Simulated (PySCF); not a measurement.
Run report: CH$_{6}$Ge, frequency calculation

System: CH$_{6}$Ge.
Method: RKS PBE0-D4/def2-TZVP, density fitting (PySCF 2.14.0).

The geometry comes from this level: PBE0-D4/def2-TZVP.

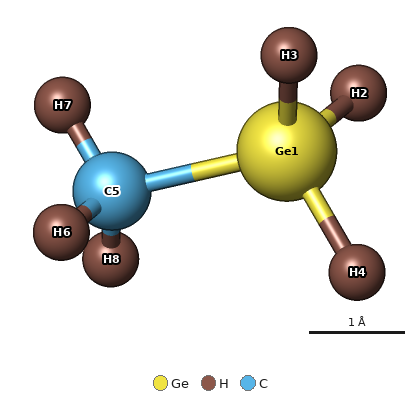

The input geometry (ball-and-stick view, seen at a tilt; atoms are numbered from 1 in the order of the input). Sticks mark near contacts.

Input
```python
import json, numpy as np
from pyscf import gto, scf, dft, mp, cc
EV, BOHR = 27.211386245988, 0.529177210903
mol = gto.M(atom="""
Ge -1.373136 -0.490399 0.253857
H -0.824810 -1.546315 -0.722735
H -2.665926 -1.035582 0.887115
H -1.718158 0.780165 -0.543621
C -0.053506 -0.090109 1.636572
H -0.443757 0.659244 2.326067
H 0.187844 -0.991369 2.201119
H 0.861812 0.294284 1.185298
""", basis="def2-tzvp", charge=0, spin=0, max_memory=8670, verbose=0)
def mean_field(mol, dm=None):
    mf = dft.RKS(mol, xc="pbe0").density_fit()
    mf.conv_tol = 1e-9; mf.grids.level = 4
    mf.kernel(dm0=dm)
    if not mf.converged: mf = mf.newton().run(mf.mo_coeff, mf.mo_occ)
    assert mf.converged
    return mf
def d4(mol):
    from pyscf.dispersion.dftd4 import DFTD4Dispersion
    real = gto.M(atom=[(mol.atom_pure_symbol(i), mol.atom_coord(i)) for i in range(8)], unit='B', charge=mol.charge, spin=None, basis='def2-svp', verbose=0)
    r = DFTD4Dispersion(real, xc="pbe0", atm=True).get_dispersion(grad=True); return r["energy"], r["gradient"]
def energy_and_gradient(mol, dm=None):
    mf = mean_field(mol, dm); e, g = d4(mol)
    return mf, (mf.e_tot + e) * EV, (mf.nuc_grad_method().kernel()[:8] + g) * EV / BOHR
out = {}
from pyscf.hessian import thermo
mf = mean_field(mol); n = mol.natm; h = mf.Hessian().kernel(); x0 = mol.atom_coords()
for i in range(n):
    for a in range(3):
        g = []
        for s in (1, -1):
            x = x0.copy(); x[i, a] += s * 0.005; g.append(d4(mol.set_geom_(x, unit='B', inplace=False))[1])
        h[i, :, a, :] += (g[0] - g[1]) / 0.01
for i in range(n): h[i, i] -= h[i].sum(0)  # translational sum rule: the analytic Hessian lacks the grid's response
w = thermo.harmonic_analysis(mol, h, imaginary_freq=False)['freq_wavenumber']; r = w[w > 0] * 1.239842e-4; T = [298.15, 498.15, 698.15, 898.15]
print("Vibrations: " + " ".join(f"{a:.2f}" for a in w) + f" cm⁻¹, zero-point energy {r.sum() / 2:.6f} eV")
A = [r.sum() / 2 + 8.617333e-5 * t * np.log(1 - np.exp(-r / 8.617333e-5 / t)).sum() for t in T]
out.update(energy=(mf.e_tot + d4(mol)[0]) * EV, converged=True, hessian=(h.transpose(0, 2, 1, 3).reshape(3 * n, -1) * EV / BOHR**2).round(5).tolist(), temperatures=T, free_energy=A)
out['s2'] = mf.spin_square()[0]; out['nelec'] = mol.nelec
print(f"Total energy {out['energy']:.6f} eV, <S^2> {out['s2']:.4f}")
json.dump(out, open("out.json", "w"), default=float)
```

Machine: 4 threads of Intel Xeon @ 2.50GHz, 180 GiB of memory available, shared host.

Run as:
```bash
OMP_NUM_THREADS=4 python run.py
```

What the program printed
```
Vibrations: 163.64 490.06 490.13 609.61 842.21 846.24 846.25 899.86 899.88 1266.83 1458.72 1458.72 2146.64 2147.31 2147.50 3066.31 3157.85 3157.89 cm⁻¹, zero-point energy 1.617724 eV
Total energy -57644.887773 eV, <S^2> 0.0000
```

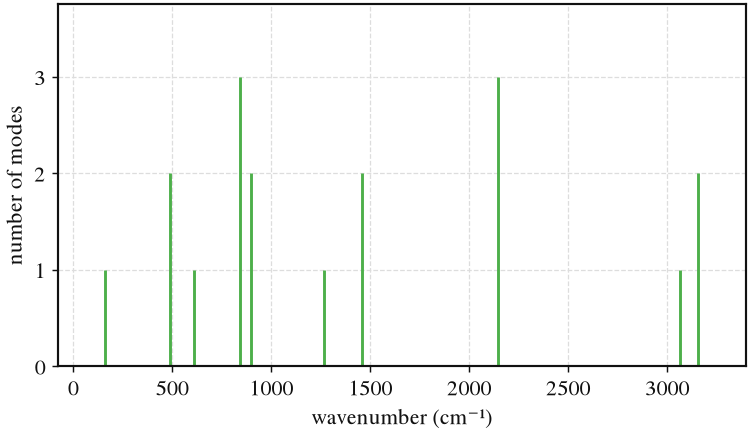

Harmonic vibrational wavenumbers from the force constants; neighbouring modes closer than 14 cm⁻¹ are counted in one stick. 18 modes from 164 to 3158 cm⁻¹, none imaginary.

Summary

| quantity | value |
| --- | --- |
| outcome | converged |
| total energy | −57644.8878 eV |
| wall time | 2.7 min (CPU time 8.3 min) |
| peak memory | 1.6 GiB |
